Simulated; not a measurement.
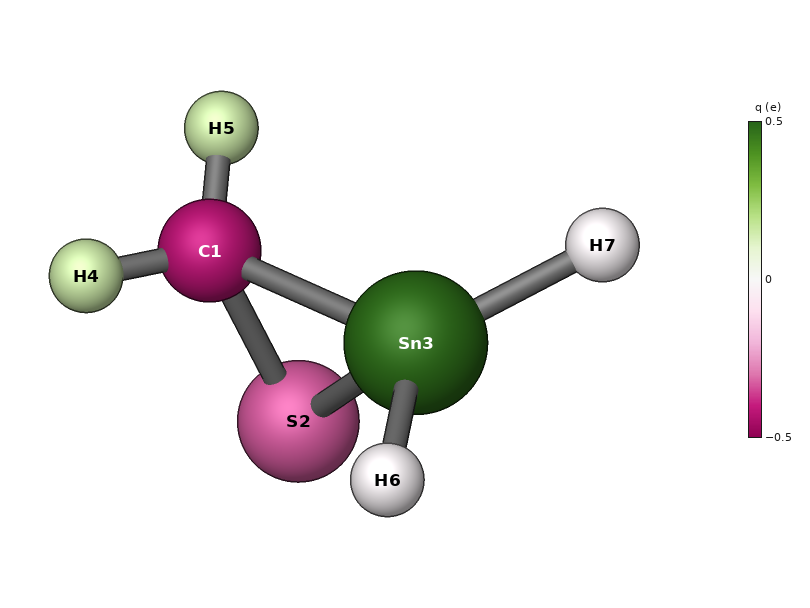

Atoms are coloured by their Mulliken charges. Computed geometry: PBE0-D4/def2-TZVP optimisation. No frequency run is at hand to confirm it as a minimum. Properties computed with RKS PBE0-D4/def2-TZVP, core potentials on Sn.

List the Mulliken charges.

| atom | value (e) |
| --- | --- |
| C1 | −0.41 |
| S2 | −0.33 |
| Sn3 | 0.48 |
| H4 | 0.15 |
| H5 | 0.15 |
| H6 | −0.02 |
| H7 | −0.02 |

Mulliken values depend strongly on the basis set and can even reverse the polarity of a bond.

Cost: the PBE0-D4/def2-TZVP relaxation behind this (7 atoms in its input) took 53 s on 2 threads of Arm Neoverse V1. The host was shared, so the time is rough. The program was a development build.
